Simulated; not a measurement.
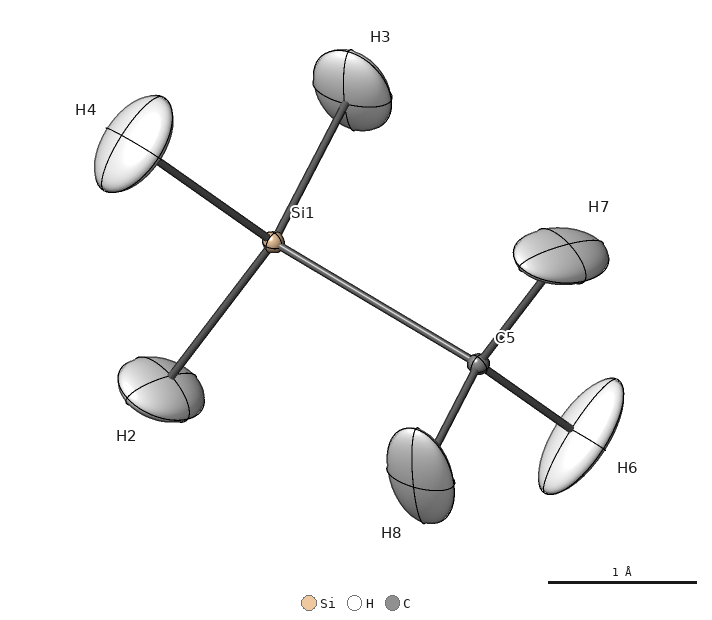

Displacement ellipsoids at the 50 % level, from the internal vibrations of the free molecule (harmonic, no overall translation or rotation; no half-axis is drawn under 0.075 Å). Vibrations computed with RKS PBE0-D4/def2-TZVP. Temperature: 600 K.

> Which atom moves most?

H6, H7, H8, with U_eq = 0.0392 Å².

> Does H6 move more along its bond or across it?

Across it: the root-mean-square amplitude is 0.074 Å along the bond and up to 0.294 Å across, since bending and torsion are softer than stretching.

Give the displacement parameters, one line for each set of equivalent atoms.

```
      atom  U_eq (Å²)   rms amplitudes (Å)
       Si1    0.00025  0.013, 0.013, 0.021
H2, H3, H4     0.0332  0.086, 0.185, 0.241
        C5    0.00089  0.022, 0.022, 0.042
H6, H7, H8     0.0392  0.073, 0.161, 0.294
```

Timing: the PBE0-D4/def2-TZVP vibrational analysis behind this (8 atoms in its input) needed 13 s of wall time on 8 threads of Arm Neoverse V2. The host was shared, and the program was a development build.
